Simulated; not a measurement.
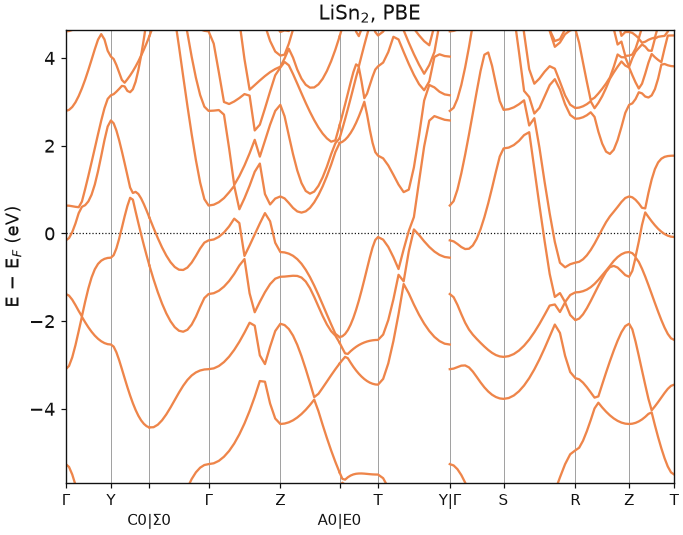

Band structure. Energies are counted from the Fermi level.

Calculation on LiSn₂, space group Cmmm (No. 65), 3 atoms in the cell; a = 5.54 Å, b = 5.54 Å, c = 3.16 Å, α = 90.00°, β = 90.00°, γ = 130.43°.

Computed with an electronic-structure code: DFT PBE, scalar-relativistic, plane waves, PAW, no spin polarisation, 12×12×14 k mesh, 420 eV cutoff, Gaussian smearing of 0.1 eV.

Q: Does this material conduct, going by its bands?

A: A metal: 3 bands cross the Fermi level along this path.

Q: Which levels at R lie nearest to the Fermi level?

A: At R the nearest levels lie 0.67 eV below and 2.61 eV above the Fermi level.

The structure is an invented one, so it need not be a known or stable phase.

Timing: a run of the PBE single point behind this (3 atoms in its input) took 91 s of wall time on one thread of Arm Neoverse V2, with a peak memory of 0.87 GiB. The host was shared, and the program was a development build.
